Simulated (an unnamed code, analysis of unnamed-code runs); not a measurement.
# A hop of H in KMgF3 (Pm-3m), charge +1

Aim: the barrier of one jump in KMgF3 (Pm-3m) at charge +1: H transfer from F to F. The model is a cell of 40 host atoms with 1 H put in; H is the atom that moves.

Method: plane-wave PAW DFT, r2SCAN; relaxation of all atoms of a defect supercell at fixed charge in a uniform background, in the unnamed code.

### 1. Starting point

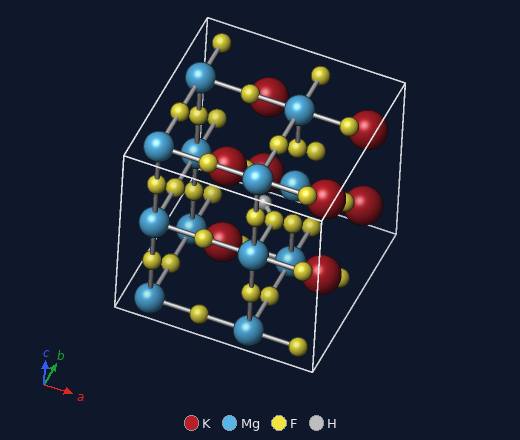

Start, viewed from a free direction; potassium red, magnesium blue, fluorine yellow, hydrogen light grey. Some periodic images of atoms are drawn too.

The cell holds 41 atoms: 8 K, 8 Mg, 24 F and 1 H. Cell: a = 7.962 Å, b = 7.962 Å, c = 7.962 Å, α = 90.0°, β = 90.0°, γ = 90.0°. It derives from KMgF3 (space group Pm-3m). Nearest the centre at fractional (0.375, 0.375, 0.500): H41 at 0.43 Å, F28 at 1.41 Å, Mg37 at 1.41 Å, F20 at 1.41 Å, F34 at 2.44 Å, F39 at 2.44 Å, K1 at 2.44 Å, K6 at 2.44 Å. The cell carries charge +1.

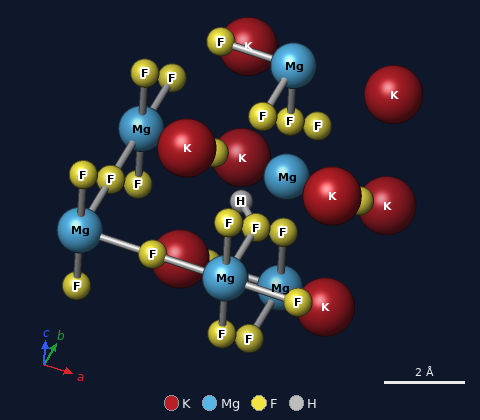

The atoms within 5 Å of the centre.

The cell's shortest repeat is 8.0 Å.

### 2. Relaxation of the start point, charge +1

The ends come first: from an unrelaxed start the top is counted from too high an energy, and the barrier comes out too low. Small random displacements break the symmetry of the ideal sites, so that the defect can distort if it gains by it. The charge of +1 is set by the electron count, and a uniform background keeps the cell neutral.

File qp1.start/input.yaml:

```yaml
crystal:
  lattice:
    - [7.96165872, 0.0, 0.0]
    - [0.0, 7.96165872, 0.0]
    - [0.0, 0.0, 7.96165872]
  atoms:
    - { symbol: K, position: [0.25, 0.25, 0.25] }
    - { symbol: Mg, position: [0.0, 0.0, 0.0] }
    - { symbol: F, position: [0.0, 0.25, 0.0] }
    - { symbol: F, position: [0.0, 0.0, 0.25] }
    - { symbol: F, position: [0.25, 0.0, 0.0] }
    - { symbol: K, position: [0.25, 0.25, 0.75] }
    - { symbol: Mg, position: [0.0, 0.0, 0.5] }
    - { symbol: F, position: [0.0, 0.25, 0.5] }
    - { symbol: F, position: [0.0, 0.0, 0.75] }
    - { symbol: F, position: [0.25, 0.0, 0.5] }
    - { symbol: K, position: [0.25, 0.75, 0.25] }
    - { symbol: Mg, position: [0.0, 0.5, 0.0] }
    - { symbol: F, position: [0.0, 0.75, 0.0] }
    - { symbol: F, position: [0.0, 0.5, 0.25] }
    - { symbol: F, position: [0.25, 0.5, 0.0] }
    - { symbol: K, position: [0.25, 0.75, 0.75] }
    - { symbol: Mg, position: [0.0, 0.5, 0.5] }
    - { symbol: F, position: [0.0, 0.75, 0.5] }
    - { symbol: F, position: [0.0, 0.5, 0.75] }
    - { symbol: F, position: [0.25, 0.5, 0.5] }
    - { symbol: K, position: [0.75, 0.25, 0.25] }
    - { symbol: Mg, position: [0.5, 0.0, 0.0] }
    - { symbol: F, position: [0.5, 0.25, 0.0] }
    - { symbol: F, position: [0.5, 0.0, 0.25] }
    - { symbol: F, position: [0.75, 0.0, 0.0] }
    - { symbol: K, position: [0.75, 0.25, 0.75] }
    - { symbol: Mg, position: [0.5, 0.0, 0.5] }
    - { symbol: F, position: [0.5, 0.25, 0.5] }
    - { symbol: F, position: [0.5, 0.0, 0.75] }
    - { symbol: F, position: [0.75, 0.0, 0.5] }
    - { symbol: K, position: [0.75, 0.75, 0.25] }
    - { symbol: Mg, position: [0.5, 0.5, 0.0] }
    - { symbol: F, position: [0.5, 0.75, 0.0] }
    - { symbol: F, position: [0.5, 0.5, 0.25] }
    - { symbol: F, position: [0.75, 0.5, 0.0] }
    - { symbol: K, position: [0.75, 0.75, 0.75] }
    - { symbol: Mg, position: [0.5, 0.5, 0.5] }
    - { symbol: F, position: [0.5, 0.75, 0.5] }
    - { symbol: F, position: [0.5, 0.5, 0.75] }
    - { symbol: F, position: [0.75, 0.5, 0.5] }
    - { symbol: H, position: [0.412911, 0.337089, 0.5] }
total_charge: 1
basis:
  ecutwfc: 500
  xc_grid: 2
hamiltonian:
  xc: r2scan
kpoints:
  mp_grid: { grid: [1, 1, 1], shift: [0.25, 0.25, 0.25] }
scf:
  occupations: { method: fixed }
  max_iter: 80
output:
  forces: true
relax:
  f_tol: 0.02
  max_steps: 70
  random_displacement: { amplitude: 0.03, seed: 2818 }
```

The run is started by

```bash
$ dft run input.yaml --threads 4 --pin off --max-ram 7536MiB --backend cpu --events-out ev --progress --plain --runs-dir out
```

Numbers of over 12 decimals in the logs are rounded to 6 here.

The program printed:

```text
[... repeated set-up lines and file paths are left out, and long positions are rounded to six places ...]
The last accepted step is kept in <dir> (removed where the run ends without a failure and the disk answers)
Engine: dft, aarch64-unknown-linux-gnu
Pseudopotentials: kind: paw
Pseudopotential: K, paw, valence charge 9, recommended cutoff 500 eV (meta_gga), K.paw
Pseudopotential: Mg, paw, valence charge 10, recommended cutoff 500 eV (meta_gga), Mg.paw
Pseudopotential: F, paw, valence charge 7, recommended cutoff 500 eV (meta_gga), F.paw
Pseudopotential: H, paw, valence charge 1, recommended cutoff 500 eV (meta_gga), H.paw
Functional definition: r2SCAN
  parameter k0 = 0.174
  parameter k1 = 0.065
  parameter a1 = 4.9479
  exchange = r2scan_x(k0 = k0, k1 = k1, a1 = a1)
  correlation = r2scan_c
Crystal: 41 atoms, lattice volume = 504.674 Å³
Basis set: ecut = 500 eV, 12893 PW (Γ), exchange–correlation on 120×120×120 points (8 copies of the dense FFT grid, shifted against one another)
Bands: 201, of which v1, the nominal top of the filled ones, is band 160 counted from 1 (159 counted from 0)
Symmetry: 1 space group operations
k-points: 1
Non-local potential: K, projectors of the file, l = 0: 3, l = 1: 2, l = 2: 2
Non-local potential: Mg, projectors of the file, l = 0: 3, l = 1: 2, l = 2: 1
Non-local potential: F, projectors of the file, l = 0: 2, l = 1: 2, l = 2: 1
Non-local potential: H, projectors of the file, l = 0: 2, l = 1: 1
PAW form: soft (Blöchl's): semilocal exchange-correlation on the pseudo side does not see the compensation charge
PAW frozen core: K, regenerated for the run's functional (the file was generated under x = pbe(κ = 0.804, μ = 0.219515), c = pbe(β = 0.066725))
PAW frozen core: Mg, regenerated for the run's functional (the file was generated under x = pbe(κ = 0.804, μ = 0.219515), c = pbe(β = 0.066725))
PAW frozen core: F, regenerated for the run's functional (the file was generated under x = pbe(κ = 0.804, μ = 0.219515), c = pbe(β = 0.066725))
PAW one-centre angular grid: K, 302 points (default); XC on 160 Gauss nodes
PAW one-centre angular grid: Mg, 302 points (default); XC on 224 Gauss nodes
PAW one-centre angular grid: F, 302 points (default); XC on 160 Gauss nodes
PAW one-centre angular grid: H, 302 points (default); XC on 160 Gauss nodes
Initial density: superposition of atomic densities (neutral atoms scaled as one to the charged cell's electrons: chi_scale 0, normalization atom), corrected by the library's trained network
Initial wavefunctions: pseudopotential atomic-orbital guess
Functional: x = r2scan, c = r2scan; τ floored in thin density (d = 2e-4 eV/Å³)
SCF iter   1: F=—  HF=-47276.345662 eV  |F-HF|=—  |Δ(HF+E_count)|=         —  Δρ=1.61e-2  dr2=1.11e0  dr2_τ=9.12e-1  ethr=1.77e-3  ⟨swp⟩=4.0  Hψ=645  notcnv=0  defer=39
preconditioner: auto → Resta (q_TF=auto, 2.529 Å⁻¹)  ε∞=2.6  [insulator: Δε(μ)=7.256 eV  Ē_g=20.726 eV  n_scr=146 (ndim 8)  ℏωp=26.3 eV  f_vac=0.033  ε∞_Penn≈2.6]
SCF iter   2: F=—  HF=-47276.809913 eV  |F-HF|=—  |Δ(HF+E_count)|=   4.64e-1  Δρ=5.83e-3  dr2=1.48e-1  dr2_τ=1.49e-2  ethr=3.47e-4  ⟨swp⟩=3.0  Hψ=331  notcnv=0  defer=39
SCF iter   3: F=—  HF=-47276.789053 eV  |F-HF|=—  |Δ(HF+E_count)|=   2.09e-2  Δρ=2.14e-3  dr2=2.87e-2  dr2_τ=1.47e-3  ethr=4.62e-5  ⟨swp⟩=3.0  Hψ=370  notcnv=0  defer=39
SCF iter   4: F=—  HF=-47276.783001 eV  |F-HF|=—  |Δ(HF+E_count)|=   6.05e-3  Δρ=5.30e-4  dr2=1.13e-3  dr2_τ=1.17e-4  ethr=8.97e-6  ⟨swp⟩=3.0  Hψ=320  notcnv=0  defer=39
SCF iter   5: F=—  HF=-47276.782682 eV  |F-HF|=—  |Δ(HF+E_count)|=   3.19e-4  Δρ=1.68e-4  dr2=8.58e-5  dr2_τ=1.01e-5  ethr=3.52e-7  ⟨swp⟩=2.0  Hψ=344  notcnv=0  defer=39
SCF iter   6: F=—  HF=-47276.782701 eV  |F-HF|=—  |Δ(HF+E_count)|=   1.86e-5  Δρ=9.97e-5  dr2=2.75e-5  dr2_τ=3.04e-6  ethr=3.12e-9  ⟨swp⟩=5.0  Hψ=743  notcnv=0
SCF iter   7: F=-47276.782695 eV  HF=-47276.782695 eV  |F-HF|=1.96e-7  |Δ(HF+E_count)|=   6.26e-6  Δρ=1.35e-5  dr2=6.81e-7  dr2_τ=9.87e-8  ethr=3.12e-9  ⟨swp⟩=4.0  Hψ=620  notcnv=0
SCF 1 converged in 7 iterations: F = -47276.782695 eV  dr2 = 6.81e-7
  greatest PAW one-centre occupation: 1.000 electrons in one spin orbital (limit 2), on the Mg atom at site 31 (counted from 0), in its partial waves of l = 0
relax step   1: F+E_penalty+E_count = -47276.78269481 eV  Δ(F+E_penalty+E_count) = +0.000e0 eV  max|allowed force component| = 6.368e0 eV/Å  Δτ_max = 0.0000 Å  (7 SCF iters, dr2 threshold 1.00e-5 eV, accepted)
[... the SCF cycles and remarks between the steps are left out from here to the last step ...]
relax step   2: F+E_penalty+E_count = -47278.28871701 eV  Δ(F+E_penalty+E_count) = -1.506e0 eV  max|allowed force component| = 3.453e0 eV/Å  Δτ_max = 0.1950 Å  (6 SCF iters, dr2 threshold 1.00e-4 eV, accepted)
relax step   3: F+E_penalty+E_count = -47279.19354488 eV  Δ(F+E_penalty+E_count) = -9.048e-1 eV  max|allowed force component| = 1.072e0 eV/Å  Δτ_max = 0.1949 Å  (6 SCF iters, dr2 threshold 1.00e-4 eV, accepted)
relax step   4: F+E_penalty+E_count = -47279.32636149 eV  Δ(F+E_penalty+E_count) = -1.328e-1 eV  max|allowed force component| = 2.095e0 eV/Å  Δτ_max = 0.2000 Å  (6 SCF iters, dr2 threshold 1.00e-4 eV, accepted)
relax step   5: F+E_penalty+E_count = -47279.46769567 eV  Δ(F+E_penalty+E_count) = -1.413e-1 eV  max|allowed force component| = 2.953e-1 eV/Å  Δτ_max = 0.1773 Å  (5 SCF iters, dr2 threshold 1.00e-4 eV, accepted)
relax step   6: F+E_penalty+E_count = -47279.46277674 eV  Δ(F+E_penalty+E_count) = +4.919e-3 eV  max|allowed force component| = 3.826e-1 eV/Å  Δτ_max = 0.1126 Å  (6 SCF iters, dr2 threshold 5.45e-6 eV, rejected (line search))
relax step   7: F+E_penalty+E_count = -47279.47967822 eV  Δ(F+E_penalty+E_count) = -1.198e-2 eV  max|allowed force component| = 7.248e-2 eV/Å  Δτ_max = 0.0553 Å  (8 SCF iters, accepted)
SCF iter   1: F=—  HF=-47279.468770 eV  |F-HF|=—  |Δ(HF+E_count)|=         —  Δρ=2.37e-3  dr2=1.78e-2  dr2_τ=1.32e-1  ethr=4.85e-5  ⟨swp⟩=4.0  Hψ=416  notcnv=0  defer=39
SCF iter   2: F=—  HF=-47279.482945 eV  |F-HF|=—  |Δ(HF+E_count)|=   1.42e-2  Δρ=1.15e-3  dr2=3.69e-3  dr2_τ=4.97e-4  ethr=5.56e-6  ⟨swp⟩=3.0  Hψ=434  notcnv=0  defer=39
SCF iter   3: F=—  HF=-47279.482945 eV  |F-HF|=—  |Δ(HF+E_count)|=   5.75e-9  Δρ=3.63e-4  dr2=6.09e-4  dr2_τ=6.28e-5  ethr=1.15e-6  ⟨swp⟩=2.0  Hψ=325  notcnv=0  defer=39
SCF iter   4: F=—  HF=-47279.482925 eV  |F-HF|=—  |Δ(HF+E_count)|=   2.02e-5  Δρ=9.93e-5  dr2=3.41e-5  dr2_τ=4.33e-6  ethr=1.90e-7  ⟨swp⟩=3.0  Hψ=333  notcnv=0  defer=39
SCF iter   5: F=—  HF=-47279.482575 eV  |F-HF|=—  |Δ(HF+E_count)|=   3.49e-4  Δρ=3.27e-5  dr2=2.96e-6  dr2_τ=4.00e-7  ethr=1.07e-8  ⟨swp⟩=2.0  Hψ=312  notcnv=0  defer=38
SCF iter   6: F=—  HF=-47279.482576 eV  |F-HF|=—  |Δ(HF+E_count)|=   1.13e-6  Δρ=1.40e-5  dr2=5.54e-7  dr2_τ=6.93e-8  ethr=9.26e-10  ⟨swp⟩=2.0  Hψ=322  notcnv=0  defer=38
SCF iter   7: F=-47279.482576 eV  HF=-47279.482576 eV  |F-HF|=7.78e-9  |Δ(HF+E_count)|=   4.90e-8  Δρ=3.79e-6  dr2=4.82e-8  dr2_τ=4.87e-9  ethr=3.13e-11  ⟨swp⟩=4.0  Hψ=776  notcnv=0
SCF 8 converged in 7 iterations: F = -47279.482576 eV  dr2 = 4.82e-8
relax step   8: F+E_penalty+E_count = -47279.48257637 eV  Δ(F+E_penalty+E_count) = -2.898e-3 eV  max|allowed force component| = 5.910e-3 eV/Å  Δτ_max = 0.0545 Å  (7 SCF iters, accepted)
SCF converged after 7 iterations
the last check of whether an eigenvalue changes by more than its tolerance under the output density was not made (final_scf_spared)
Free energy (F): -47279.482576 eV
Harris-Foulkes:  -47279.482576 eV  (|F-HF|=7.78e-9)
Internal energy: -47279.482576 eV  (E = F + TS)
E sigma→0 (E₀):  -47279.482576 eV
Fermi energy:    2.324677 eV
--- Per-component energies (eV) ---
  E_band       = -4342.144379
  E_kinetic    = 7690.473825
  E_local      = -29930.462784  (includes V_loc(G=0)·N_el)
  E_nonlocal   = 2609.987695
  E_hartree    = 10912.986279
  E_xc         = -3222.788521
  E_vxc        = -4641.744864  (∫ρ·V_xc dr)
  E_paw        = -13548.169669  (= ΣΔE_a)
  E_vpaw       = -2214.784724  (= ΣTr[D̂ρ^β])
  E_aug_tail   = 0.025871  (compensation charges beyond the density's cutoff)
  E_vtau       = 318.389574  (kinetic-family band-sum trace: ∫τ·v_τ [+ j·A + Jᵃ·Aᵃ] dr)
  E_ewald      = -21789.002728
  E_core_change = -2.532543  (= ΣΔE_core)
  E_smearing   = -0.000000  (= −TS)
  E_closure    = 0.000000  (closes the sum)
  E_deformation_potential = 14.535375  (in the stress; not in F)
  Σ components = -47279.482576   (vs F -47279.482576, Δ=0.00e0)
--- Forces (eV/Å), atoms counted from 1 ---
  atom   1  K     -0.00055603    -0.00047622    -0.00312519
  atom   2  Mg    -0.00050985    -0.00100255     0.00009038
  [... 3 atoms left out ...]
  atom   6  K     -0.00038969    -0.00054730     0.00354598
  [... 10 atoms left out ...]
  atom  17  Mg    -0.00470037    -0.00265817     0.00062793
  [... 2 atoms left out ...]
  atom  20  F     -0.00109355     0.00603124     0.00005786
  [... 6 atoms left out ...]
  atom  27  Mg     0.00226622     0.00121712     0.00005630
  atom  28  F      0.00365370     0.00172676     0.00014886
  [... 5 atoms left out ...]
  atom  34  F     -0.00017565     0.00023063     0.00041143
  [... 2 atoms left out ...]
  atom  37  Mg     0.00040921    -0.00565063     0.00035105
  [... 1 atom left out ...]
  atom  39  F     -0.00041334     0.00031700    -0.00010160
  [... 1 atom left out ...]
  atom  41  H     -0.00366356     0.00258772    -0.00003565
  max |Σ_I F_I| component: 1.03e-2 eV/Å
--- Relaxed structure (8 steps of the walk, 7 accepted, 0 SCFs on fresh bases) ---
  F+E_penalty+E_count = -47279.48257637 eV   max|allowed force component| = 5.910e-3 eV/Å
  atoms:
    - { symbol: K, position: [0.241441, 0.238875, 0.226773] }
    - { symbol: Mg, position: [-0.001375, -0.003890, -0.000225] }
    [... 3 atoms left out ...]
    - { symbol: K, position: [0.241544, 0.239002, 0.772716] }
    [... 10 atoms left out ...]
    - { symbol: Mg, position: [0.000819, 0.494752, 0.499783] }
    [... 2 atoms left out ...]
    - { symbol: F, position: [0.265118, 0.460386, 0.499665] }
    [... 6 atoms left out ...]
    - { symbol: Mg, position: [0.497529, -0.002180, 0.499789] }
    - { symbol: F, position: [0.465437, 0.261875, 0.499635] }
    [... 5 atoms left out ...]
    - { symbol: F, position: [0.504742, 0.502012, 0.255096] }
    [... 2 atoms left out ...]
    - { symbol: Mg, position: [0.524580, 0.522261, 0.499751] }
    [... 1 atom left out ...]
    - { symbol: F, position: [0.504649, 0.501859, 0.744390] }
    [... 1 atom left out ...]
    - { symbol: H, position: [0.345853, 0.340899, 0.499640] }
```

Run time: 65 s. Hardware: 4 threads of Arm Neoverse V1, shared host; peak memory 1 GiB.

(Continued in part 2 of 2.)

[Logs are printed without paths, hosts, clocks, repeated set-up lines and the standing remarks that a program may print on its own settings, such as how far it seeks lower states.]

[Hosts, paths, dates, database ids (printed as entryN), source tags and the programs' standing remarks are cut or masked in the printed files.]
